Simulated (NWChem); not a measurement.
# BH2ClO: single-point calculation (part 1 of 2)

The run: single-point calculation of BH2ClO. Method and program: r2SCAN/cc-pVDZ, RKS (NWChem 7.3.0).

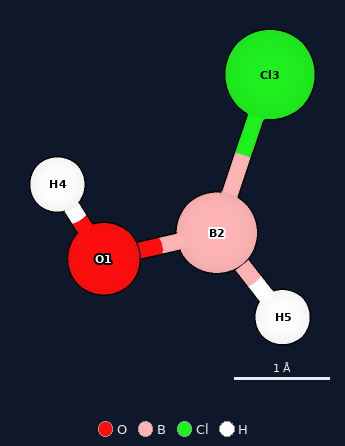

*The input geometry (ball-and-stick view, seen at a tilt; atoms are numbered from 1 in the order of the input).*

Bond lengths as drawn: B–Cl 1.77 Å, B–H 1.19 Å, B–O 1.34 Å and H–O 0.96 Å.

The input
```
start a
title "BClH2O energy"
memory stack 880 mb heap 220 mb global 1100 mb

geometry units angstroms noautosym nocenter noautoz
 O      3.571500    -2.418760     4.444740
 B      2.483430    -3.011320     4.954520
 Cl     0.929730    -2.173000     5.005910
 H      3.414360    -1.524340     4.124690
 H      2.558500    -4.118570     5.380570
 bqB     -0.630710     0.883440    -0.686940
 bqC      0.310490     0.280640     0.364460
 bqC      0.447990    -1.047160     0.472460
 bqH     -1.237910     0.143040    -1.407840
 bqH     -0.774310     2.065440    -0.806440
 bqH      0.885890     0.906640     1.044260
 bqH     -0.104210    -1.715360    -0.182440
 bqH      1.102790    -1.516660     1.202460
end

basis "ao basis" spherical bse
 O library cc-pVDZ
 B library cc-pVDZ
 Cl library cc-pVDZ
 H library cc-pVDZ
 bqB library B cc-pVDZ
 bqC library C cc-pVDZ
 bqH library H cc-pVDZ
end

dft
 xc r2scan
 mult 1
 grid fine
 convergence energy 1e-08
 maxiter 100
 mulliken
 print low
end

task dft energy
```

Run on 1 thread of Intel Xeon (Sapphire Rapids), 16 GiB of memory available, shared host.

Command:
```bash
nwchem a.nw > a.out
```

The program's output
```
Northwest Computational Chemistry Package (NWChem) 7.3.0
             --------------------------------------------------------

           Job information
           ---------------

    nwchem branch   = 7.3.0
    use scalapack   = T
    input           = a.nw
    prefix          = a.
    data base       = ./a.db
    status          = startup
    nproc           =        1

           Memory information
           ------------------

    heap     =     28835840 doubles =      220.0 Mbytes
    stack    =    115343357 doubles =      880.0 Mbytes
    global   =    144179200 doubles =     1100.0 Mbytes (distinct from heap & stack)
    total    =    288358397 doubles =     2200.0 Mbytes
    verify   = yes
    hardfail = no

           Directory information
           ---------------------

  0 permanent = .
  0 scratch   = .

                                NWChem Input Module
                                -------------------

                                   BClH2O energy
                                   -------------

 Scaling coordinates for geometry "geometry" by  1.889725989
 (inverse scale =  0.529177249)

                             Geometry "geometry" -> ""
                             -------------------------

 Output coordinates in angstroms (scale by  1.889725989 to convert to a.u.)

  No.       Tag          Charge          X              Y              Z
 ---- ---------------- ---------- -------------- -------------- --------------
    1 O                    8.0000     3.57150000    -2.41876000     4.44474000
    2 B                    5.0000     2.48343000    -3.01132000     4.95452000
    3 Cl                  17.0000     0.92973000    -2.17300000     5.00591000
    4 H                    1.0000     3.41436000    -1.52434000     4.12469000
    5 H                    1.0000     2.55850000    -4.11857000     5.38057000
    6 bqB                  0.0000    -0.63071000     0.88344000    -0.68694000
    7 bqC                  0.0000     0.31049000     0.28064000     0.36446000
    8 bqC                  0.0000     0.44799000    -1.04716000     0.47246000
    9 bqH                  0.0000    -1.23791000     0.14304000    -1.40784000
   10 bqH                  0.0000    -0.77431000     2.06544000    -0.80644000
   11 bqH                  0.0000     0.88589000     0.90664000     1.04426000
   12 bqH                  0.0000    -0.10421000    -1.71536000    -0.18244000
   13 bqH                  0.0000     1.10279000    -1.51666000     1.20246000

      Atomic Mass
      -----------

      O                 15.994910
      B                 11.009310
      Cl                34.968850
      H                  1.007825

 Effective nuclear repulsion energy (a.u.)      84.7217502596

            Nuclear Dipole moment (a.u.)
            ----------------------------
        X                 Y               Z
 ---------------- ---------------- ----------------
   118.6132248101  -145.4911187991   292.7870581981

            XYZ format geometry
            -------------------
    13
 geometry
 O                     3.57150000    -2.41876000     4.44474000
 B                     2.48343000    -3.01132000     4.95452000
 Cl                    0.92973000    -2.17300000     5.00591000
 H                     3.41436000    -1.52434000     4.12469000
 H                     2.55850000    -4.11857000     5.38057000
 bqB                  -0.63071000     0.88344000    -0.68694000
 bqC                   0.31049000     0.28064000     0.36446000
 bqC                   0.44799000    -1.04716000     0.47246000
 bqH                  -1.23791000     0.14304000    -1.40784000
 bqH                  -0.77431000     2.06544000    -0.80644000
 bqH                   0.88589000     0.90664000     1.04426000
 bqH                  -0.10421000    -1.71536000    -0.18244000
 bqH                   1.10279000    -1.51666000     1.20246000

 ==============================================================================
                                internuclear distances
 ------------------------------------------------------------------------------
       center one      |      center two      | atomic units |  angstroms
 ------------------------------------------------------------------------------
    2 B                |   1 O                |     2.53174  |     1.33974
    3 Cl               |   2 B                |     3.33760  |     1.76618
    4 H                |   1 O                |     1.81955  |     0.96287
    5 H                |   2 B                |     2.24644  |     1.18876
    7 bqC              |   6 bqB              |     2.89977  |     1.53449
    8 bqC              |   6 bqB              |     4.71865  |     2.49700
    8 bqC              |   7 bqC              |     2.53084  |     1.33926
    9 bqH              |   6 bqB              |     2.26498  |     1.19857
    9 bqH              |   7 bqC              |     4.45492  |     2.35744
    9 bqH              |   8 bqC              |     5.27581  |     2.79184
   10 bqH              |   6 bqB              |     2.26138  |     1.19667
   10 bqH              |   7 bqC              |     4.52482  |     2.39443
   10 bqH              |   8 bqC              |     6.76561  |     3.58021
   10 bqH              |   9 bqH              |     3.90594  |     2.06694
   11 bqH              |   6 bqB              |     4.34952  |     2.30167
   11 bqH              |   7 bqC              |     2.05719  |     1.08862
   11 bqH              |   8 bqC              |     3.93501  |     2.08232
   11 bqH              |   9 bqH              |     6.29775  |     3.33263
   11 bqH              |  10 bqH              |     5.18356  |     2.74302
   12 bqH              |   6 bqB              |     5.10068  |     2.69916
   12 bqH              |   7 bqC              |     3.98866  |     2.11071
   12 bqH              |   8 bqC              |     2.05304  |     1.08642
   12 bqH              |   9 bqH              |     4.72074  |     2.49811
   12 bqH              |  10 bqH              |     7.35122  |     3.89010
   12 bqH              |  11 bqH              |     5.78144  |     3.05941
   13 bqH              |   6 bqB              |     6.63704  |     3.51217
   13 bqH              |   7 bqC              |     4.03547  |     2.13548
   13 bqH              |   8 bqC              |     2.05459  |     1.08724
   13 bqH              |   9 bqH              |     7.33037  |     3.87907
   13 bqH              |  11 bqH              |     4.60739  |     2.43813
   13 bqH              |  12 bqH              |     3.49179  |     1.84778
 ------------------------------------------------------------------------------
                         number of included internuclear distances:         31
 ==============================================================================

 ==============================================================================
                                 internuclear angles
 ------------------------------------------------------------------------------
        center 1       |       center 2       |       center 3       |  degrees
 ------------------------------------------------------------------------------
    2 B                |   1 O                |   4 H                |   113.88
    1 O                |   2 B                |   3 Cl               |   121.04
    1 O                |   2 B                |   5 H                |   119.81
    3 Cl               |   2 B                |   5 H                |   119.16
    6 bqB              |   7 bqC              |   8 bqC              |   120.51
    7 bqC              |   6 bqB              |   9 bqH              |   118.70
    7 bqC              |   6 bqB              |  10 bqH              |   122.01
    6 bqB              |   7 bqC              |  11 bqH              |   121.75
    6 bqB              |   7 bqC              |  12 bqH              |    94.21
    6 bqB              |   7 bqC              |  13 bqH              |   145.80
    8 bqC              |   6 bqB              |   9 bqH              |    91.18
    8 bqC              |   6 bqB              |  10 bqH              |   149.53
    6 bqB              |  11 bqH              |   8 bqC              |    69.23
    6 bqB              |   8 bqC              |  12 bqH              |    88.63
    6 bqB              |   8 bqC              |  13 bqH              |   154.93
    9 bqH              |   6 bqB              |  10 bqH              |   119.29
    9 bqH              |   6 bqB              |  11 bqH              |   142.41
    6 bqB              |   9 bqH              |  12 bqH              |    86.25
    9 bqH              |   6 bqB              |  13 bqH              |    98.71
   10 bqH              |   6 bqB              |  11 bqH              |    98.29
   10 bqH              |   6 bqB              |  12 bqH              |   173.26
   10 bqH              |   6 bqB              |  13 bqH              |   141.99
   11 bqH              |   6 bqB              |  12 bqH              |    74.97
    6 bqB              |  11 bqH              |  13 bqH              |    95.59
    6 bqB              |  12 bqH              |  13 bqH              |    99.44
    6 bqB              |   7 bqC              |   8 bqC              |   120.51
    7 bqC              |   6 bqB              |   9 bqH              |   118.70
    7 bqC              |   6 bqB              |  10 bqH              |   122.01
    6 bqB              |   7 bqC              |  11 bqH              |   121.75
    6 bqB              |   7 bqC              |  12 bqH              |    94.21
    6 bqB              |   7 bqC              |  13 bqH              |   145.80
    8 bqC              |   7 bqC              |   9 bqH              |    94.02
    8 bqC              |   7 bqC              |  10 bqH              |   145.58
    8 bqC              |   7 bqC              |  11 bqH              |   117.74
    7 bqC              |   8 bqC              |  12 bqH              |   120.60
    7 bqC              |   8 bqC              |  13 bqH              |   122.96
    7 bqC              |   9 bqH              |  10 bqH              |    65.14
    9 bqH              |   7 bqC              |  11 bqH              |   148.23
    9 bqH              |   7 bqC              |  12 bqH              |    67.73
    9 bqH              |   7 bqC              |  13 bqH              |   119.31
   10 bqH              |   7 bqC              |  11 bqH              |    96.67
   10 bqH              |   7 bqC              |  12 bqH              |   119.29
   10 bqH              |   7 bqC              |  13 bqH              |   170.87
   11 bqH              |   7 bqC              |  12 bqH              |   144.04
   11 bqH              |   7 bqC              |  13 bqH              |    92.45
    7 bqC              |  12 bqH              |  13 bqH              |    64.90
    8 bqC              |   7 bqC              |   6 bqB              |   120.51
    8 bqC              |   6 bqB              |   9 bqH              |    91.18
    8 bqC              |   6 bqB              |  10 bqH              |   149.53
    8 bqC              |  11 bqH              |   6 bqB              |    69.23
    6 bqB              |   8 bqC              |  12 bqH              |    88.63
    6 bqB              |   8 bqC              |  13 bqH              |   154.93
    8 bqC              |   7 bqC              |   9 bqH              |    94.02
    8 bqC              |   7 bqC              |  10 bqH              |   145.58
    8 bqC              |   7 bqC              |  11 bqH              |   117.74
    7 bqC              |   8 bqC              |  12 bqH              |   120.60
    7 bqC              |   8 bqC              |  13 bqH              |   122.96
    8 bqC              |   9 bqH              |  10 bqH              |    93.73
    9 bqH              |   8 bqC              |  11 bqH              |    84.95
    8 bqC              |  12 bqH              |   9 bqH              |    93.95
    9 bqH              |   8 bqC              |  13 bqH              |   179.65
    8 bqC              |  11 bqH              |  10 bqH              |    94.81
   10 bqH              |   8 bqC              |  12 bqH              |    98.39
   10 bqH              |   8 bqC              |  13 bqH              |   145.17
   11 bqH              |   8 bqC              |  12 bqH              |   148.16
   11 bqH              |   8 bqC              |  13 bqH              |    95.40
```

Run time: the NWChem run behind this (5 atoms in its input) took 36 s of wall time on one thread of Intel Xeon Platinum 8488C (Sapphire Rapids). The machine was shared, so the time is rough.
